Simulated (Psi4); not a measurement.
# CH2F2O: property calculation

The run: property calculation of CH2F2O. Method and program: PBE/def2-TZVP, RKS (Psi4 1.11).

The geometry comes from this level: PBE0-D4/def2-TZVP.

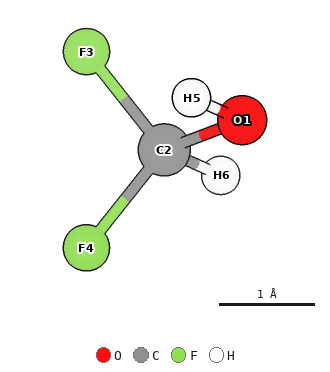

Figure 1. The structure (ball-and-stick view, seen at an oblique angle; atoms are numbered from 1 in the order of the input).

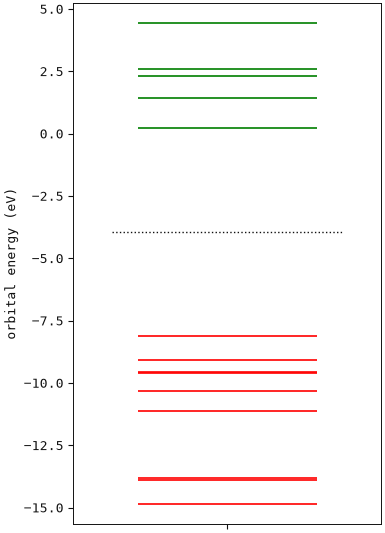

Figure 2. Orbital energies near the frontier; the dotted line parts filled from empty levels, and levels within 0.02 eV of each other stand side by side. Highest filled −8.12 eV, lowest empty 0.21 eV, 8.33 eV apart.

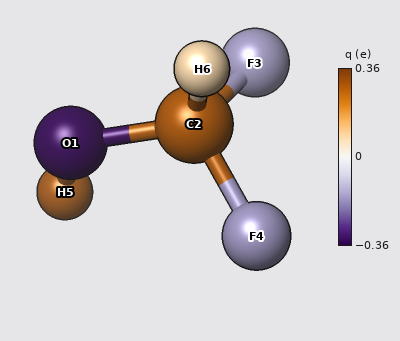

Figure 3. Mulliken charges, as the colour of each atom (ball-and-stick view, seen at a tilt; atoms are numbered from 1 in the order of the input). By element: O −0.35, C +0.29, F −0.17 and H +0.08 to +0.31 e.

These pictures come from the run below.

The input (job.in)
```
memory 1.6 GB

molecule m {
  0 1
  O      0.17971295     1.86251407    -0.82864491
  C      0.11451740    -0.26040426     0.57107523
  F      1.65596700    -2.06452579    -0.39344098
  F     -2.22930991    -1.29313959     0.59545270
  H     -0.33372563     1.46056932    -2.53279992
  H      0.69201771     0.17404378     2.50105253
  units au
  symmetry c1
}

set basis def2-TZVP
set puream true
set scf_type pk
set dft_radial_points 99
set dft_spherical_points 590

e_tot, wfn = energy('pbe', return_wfn=True)
oeprop(wfn, 'DIPOLE', 'QUADRUPOLE', 'MULLIKEN_CHARGES', 'LOWDIN_CHARGES', title='PBE')
```

Run as:
```bash
psi4 -n 1 job.in job.out
```

What the program printed
```
Psi4 1.11 release

   => Loading Basis Set <=

    Name: DEF2-TZVP
    Role: ORBITAL
    Keyword: BASIS

         ---------------------------------------------------------
                                   SCF
                              RKS Reference
                        1 Threads,   1525 MiB Core
         ---------------------------------------------------------

  ==> Geometry <==

    Molecular point group: c1
    Full point group: C1

    Geometry (in Bohr), charge = 0, multiplicity = 1:

       Center              X                  Y                   Z               Mass
    ------------   -----------------  -----------------  -----------------  -----------------
         O            0.272097081941     2.384177731462    -0.790482906366    15.994914619570
         C            0.206901531941     0.261259401462     0.609237233634    12.000000000000
         F            1.748351131941    -1.542862128538    -0.355278976366    18.998403162730
         F           -2.136925778059    -0.771475928538     0.633614703634    18.998403162730
         H           -0.241341498059     1.982232981462    -2.494637916366     1.007825032230
         H            0.784401841941     0.695707441462     2.539214533634     1.007825032230

  Running in c1 symmetry.

  Rotational constants: A =      0.34021  B =      0.33663  C =      0.18898 [cm^-1]
  Rotational constants: A =  10199.30431  B =  10091.84519  C =   5665.38696 [MHz]
  Nuclear repulsion =  134.988354512908330

  Charge       = 0
  Multiplicity = 1
  Electrons    = 34
  Nalpha       = 17
  Nbeta        = 17

  ==> Algorithm <==

  SCF Algorithm Type is PK.
  DIIS enabled.
  MOM disabled.
  Fractional occupation disabled.
  Guess Type is SAD.
  Energy threshold   = 1.00e-06
  Density threshold  = 1.00e-06
  Integral threshold = 1.00e-12

  ==> Primary Basis <==

  Basis Set: DEF2-TZVP
    Blend: DEF2-TZVP
    Number of shells: 52
    Number of basis functions: 136
    Number of Cartesian functions: 156
    Spherical Harmonics?: true
    Max angular momentum: 3

  ==> DFT Potential <==

   => LibXC <=

    Version 7.1.2

   => Composite Functional: PBE <=

    PBE GGA Exchange-Correlation Functional

    Deriv               =              1
    GGA                 =           TRUE
    Meta                =          FALSE

    Exchange Hybrid     =          FALSE
    MP2 Hybrid          =          FALSE

   => Exchange Functionals <=

    1.0000     XC_GGA_X_PBE

   => Correlation Functionals <=

    1.0000     XC_GGA_C_PBE

   => LibXC Density Thresholds  <==

    XC_GGA_C_PBE:  1.00E-12
    XC_GGA_X_PBE:  1.00E-15

   => Molecular Quadrature <=

    Radial Scheme          =       TREUTLER
    Pruning Scheme         =           NONE
    Nuclear Scheme         =       TREUTLER

    Blocking Scheme        =         OCTREE
    BS radius alpha        =              1
    Pruning alpha          =              1
    Radial Points          =             99
    Spherical Points       =            590
    Total Points           =         336292
    Total Blocks           =           2467
    Max Points             =            256
    Max Functions          =            132
    Weights Tolerance      =       1.00E-15

  ==> Integral Setup <==

  Using in-core PK algorithm.
   Calculation information:
      Number of atoms:                   6
      Number of AO shells:              52
      Number of primitives:             92
      Number of atomic orbitals:       156
      Number of basis functions:       136

      Integral cutoff                 1.00e-12
      Number of threads:                 1

  Performing in-core PK
  Using 86797172 doubles for integral storage.
  We computed 878303 shell quartets total.
  Whereas there are 950131 unique shell quartets.

  ==> DiskJK: Disk-Based J/K Matrices <==

    J tasked:                  Yes
    K tasked:                   No
    wK tasked:                  No
    Memory [MiB]:             1029
    Schwarz Cutoff:          1E-12

  Cached 10.0% of DFT collocation blocks in 0.102 [GiB].

  Minimum eigenvalue in the overlap matrix is 1.6940306713E-03.
  Reciprocal condition number of the overlap matrix is 2.5710550098E-04.
    Using symmetric orthogonalization.

  ==> Pre-Iterations <==

  SCF Guess: Superposition of Atomic Densities via on-the-fly atomic UHF (no occupation information).

   -------------------------
    Irrep   Nso     Nmo
   -------------------------
     A        136     136
   -------------------------
    Total     136     136
   -------------------------

  ==> Iterations <==

                        Total Energy        Delta E     RMS |[F,P]|

   @RKS iter SAD:  -313.78098394418157   -3.13781e+02   0.00000e+00
   @RKS iter   1:  -313.86790077955447   -8.69168e-02   5.45248e-03 DIIS/ADIIS
   @RKS iter   2:  -313.49100320512053    3.76898e-01   9.10473e-03 DIIS/ADIIS
   @RKS iter   3:  -314.04240566234989   -5.51402e-01   1.29880e-03 DIIS/ADIIS
   @RKS iter   4:  -314.05204255875543   -9.63690e-03   4.70127e-04 DIIS/ADIIS
   @RKS iter   5:  -314.05306662621729   -1.02407e-03   1.74786e-04 DIIS/ADIIS
   @RKS iter   6:  -314.05325209968345   -1.85473e-04   3.45409e-05 DIIS
   @RKS iter   7:  -314.05326003155238   -7.93187e-06   3.91997e-06 DIIS
   @RKS iter   8:  -314.05326013526394   -1.03712e-07   6.07077e-07 DIIS
  Energy and wave function converged.

  ==> Post-Iterations <==

   Electrons on quadrature grid:
      Ntotal   =   34.0000003277 ; deviation = 3.277e-07

    Orbital Energies [Eh]
    ---------------------

    Doubly Occupied:

       1A    -24.272358     2A    -24.272337     3A    -18.797777
       4A    -10.085493     5A     -1.175211     6A     -1.106644
       7A     -0.994814     8A     -0.646267     9A     -0.545877
      10A     -0.511134    11A     -0.507070    12A     -0.408988
      13A     -0.379025    14A     -0.353345    15A     -0.350939
      16A     -0.333579    17A     -0.298402

    Virtual:

      18A      0.007736    19A      0.052697    20A      0.085306
      21A      0.095543    22A      0.162780    23A      0.201888
      24A      0.210008    25A      0.240926    26A      0.256929
      27A      0.344466    28A      0.384583    29A      0.422648
      30A      0.426524    31A      0.453266    32A      0.479157
      33A      0.501204    34A      0.588261    35A      0.628125
      36A      0.661382    37A      0.676713    38A      0.742408
      39A      0.746318    40A      0.794400    41A      0.851807
      42A      0.871270    43A      0.903194    44A      0.919661
      45A      0.969535    46A      1.246194    47A      1.329601
      48A      1.342527    49A      1.486939    50A      1.544494
      51A      1.546054    52A      1.571387    53A      1.712183
      54A      1.729739    55A      1.794200    56A      1.811034
      57A      1.857001    58A      1.929639    59A      1.958274
      60A      2.104096    61A      2.139743    62A      2.174529
      63A      2.182691    64A      2.216443    65A      2.254661
      66A      2.290061    67A      2.317342    68A      2.419851
      69A      2.424537    70A      2.532029    71A      2.661891
      72A      2.715117    73A      2.754681    74A      2.844365
      75A      2.850493    76A      2.882709    77A      3.001191
      78A      3.019524    79A      3.038990    80A      3.137538
      81A      3.187109    82A      3.222797    83A      3.333482
      84A      3.411560    85A      3.431140    86A      3.559277
      87A      3.595145    88A      3.596032    89A      3.696854
      90A      3.714685    91A      3.811429    92A      3.859981
      93A      4.041363    94A      4.293335    95A      4.875591
      96A      4.909276    97A      5.105891    98A      5.212498
      99A      5.315166   100A      5.592893   101A      5.640320
     102A      5.790741   103A      6.106872   104A      6.295820
     105A      6.456206   106A      6.520148   107A      6.708979
     108A      6.709974   109A      6.712993   110A      6.714597
     111A      6.750050   112A      6.758769   113A      6.795016
     114A      6.811246   115A      6.862312   116A      6.946535
     117A      7.065211   118A      7.116484   119A      7.126663
     120A      7.246444   121A      7.283706   122A      7.360648
     123A      8.141591   124A      8.195627   125A      8.237429
     126A      8.268172   127A      8.528227   128A      8.628862
     129A      8.663094   130A      8.767986   131A      8.808236
     132A      8.842366   133A     22.472236   134A     43.204213
     135A     56.426117   136A     56.643987

    Final Occupation by Irrep:
              A
    DOCC [    17 ]
    NA   [    17 ]
    NB   [    17 ]

  @RKS Final Energy:  -314.05326013526394

   => Energetics <=

    Nuclear Repulsion Energy =            134.9883545129083302
    One-Electron Energy =                -702.7551606244568347
    Two-Electron Energy =                 289.1139478662210536
    DFT Exchange-Correlation Energy =     -35.4004018899365391
    Empirical Dispersion Energy =           0.0000000000000000
    VV10 Nonlocal Energy =                  0.0000000000000000
    Total Energy =                       -314.0532601352639404

Computation Completed

Properties will be evaluated at   0.000000,   0.000000,   0.000000 [a0]

Properties computed using the SCF density matrix

 Multipole Moments:

 ------------------------------------------------------------------------------------
     Multipole            Electronic (a.u.)      Nuclear  (a.u.)        Total (a.u.)
 ------------------------------------------------------------------------------------

 L = 1.  Multiply by 2.5417464519 to convert [e a0] to [Debye]
 Dipole X            :         -0.4586810            0.4640744            0.0053934
 Dipole Y            :         -2.2455600            2.4898762            0.2443161
 Dipole Z            :         -0.0503105           -0.1188417           -0.1691522
 Magnitude           :                                                    0.2972069

 ------------------------------------------------------------------------------------

	total time  =         12 seconds =       0.20 minutes

Properties will be evaluated at   0.000000,   0.000000,   0.000000 [a0]

Properties computed using the PBE density matrix

 Multipole Moments:

 ------------------------------------------------------------------------------------
     Multipole            Electronic (a.u.)      Nuclear  (a.u.)        Total (a.u.)
 ------------------------------------------------------------------------------------

 L = 1.  Multiply by 2.5417464519 to convert [e a0] to [Debye]
 Dipole X            :         -0.4586810            0.4640744            0.0053934
 Dipole Y            :         -2.2455600            2.4898762            0.2443161
 Dipole Z            :         -0.0503105           -0.1188417           -0.1691522
 Magnitude           :                                                    0.2972069

 L = 2.  Multiply by 1.3450342976 to convert [e a0^2] to [Debye ang]
 Quadrupole XX       :        -87.8649956           70.1313272          -17.7336685
 Quadrupole XY       :          3.6597966           -3.8584302           -0.1986335
 Quadrupole XZ       :         17.2838491          -16.1468278            1.1370213
 Quadrupole YY       :        -95.1322597           77.0776108          -18.0546489
 Quadrupole YZ       :         16.0409113          -16.7666514           -0.7257402
 Quadrupole ZZ       :        -37.5957471           24.6459713          -12.9497758
 Traceless XX        :        -14.3339948           12.8463574           -1.4876375
 Traceless YY        :        -21.6012589           19.7926411           -1.8086178
 Traceless ZZ        :         35.9352537          -32.6389985            3.2962553

 ------------------------------------------------------------------------------------
  Mulliken Charges: (a.u.)
   Center  Symbol    Alpha    Beta     Spin     Total
       1     O     4.17345  4.17345  0.00000 -0.34690
       2     C     2.85318  2.85318  0.00000  0.29364
       3     F     4.58307  4.58307  0.00000 -0.16614
       4     F     4.58305  4.58305  0.00000 -0.16610
       5     H     0.34502  0.34502  0.00000  0.30996
       6     H     0.46223  0.46223  0.00000  0.07554

   Total alpha = 17.00000, Total beta = 17.00000, Total charge =  0.00000

  Lowdin Charges: (a.u.)
   Center  Symbol    Alpha    Beta     Spin     Total
       1     O     3.96195  3.96195  0.00000  0.07609
       2     C     3.34107  3.34107  0.00000 -0.68214
       3     F     4.42358  4.42358  0.00000  0.15285
       4     F     4.42354  4.42354  0.00000  0.15292
       5     H     0.40729  0.40729  0.00000  0.18542
       6     H     0.44257  0.44257  0.00000  0.11485

  Total alpha = 17.00000, Total beta = 17.00000, Total charge =  0.00000

    Psi4 run time: 0:00:12.83
```

Key numbers

```csv
quantity,value
outcome,converged
total energy,−314.053260 hartree
basis functions,136
HOMO,−8.12 eV
LUMO,0.21 eV
dipole moment,0.76 D
hardware,"1 thread of Intel Xeon (Granite Rapids), 16 GiB of memory available, shared host"
wall time,14 s
peak memory,0.99 GiB
```
